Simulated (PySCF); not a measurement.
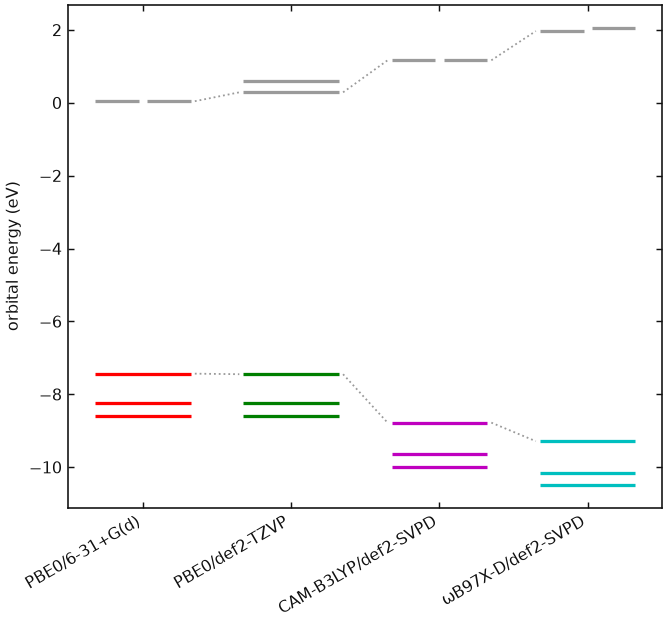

Frontier orbital energies of C₃H₁₀Si₂, SMILES C[SiH]1C[SiH2]C1 at one geometry, PySCF 2.14.0, at a PBE0-D3(BJ)/def2-SVP geometry (no frequency check). Empty levels are grey, levels within 0.1 eV stand side by side; all columns show the same few orbitals around the gap. Dotted lines join the HOMOs and the LUMOs.

### How do the frontier levels move from column to column?

The separation grows from 7.48 eV (PBE0/6-31+G(d)) to 11.25 eV (ωB97X-D/def2-SVPD).

| level | HOMO (eV) | LUMO (eV) | separation (eV) |
| --- | --- | --- | --- |
| PBE0/6-31+G(d) | −7.43 | 0.04 | 7.48 |
| PBE0/def2-TZVP | −7.45 | 0.29 | 7.74 |
| CAM-B3LYP/def2-SVPD | −8.78 | 1.17 | 9.94 |
| ωB97X-D/def2-SVPD | −9.29 | 1.97 | 11.25 |

Caveats, for all or some of the runs: empty levels above zero depend strongly on the basis; one conformer of a flexible molecule.

Wall time of the runs with 15 atoms in the input: TDDFT PBE0/6-31+G*, 24 s; TDDFT PBE0/def2-TZVP, 64 s; TDDFT CAM-B3LYP/def2-SVPD, 2.5 min; TDDFT wB97X-D/def2-SVPD, 3.4 min. They ran on one thread of Arm Neoverse N1. This isn't a like-for-like benchmark. The hosts were shared with other jobs.
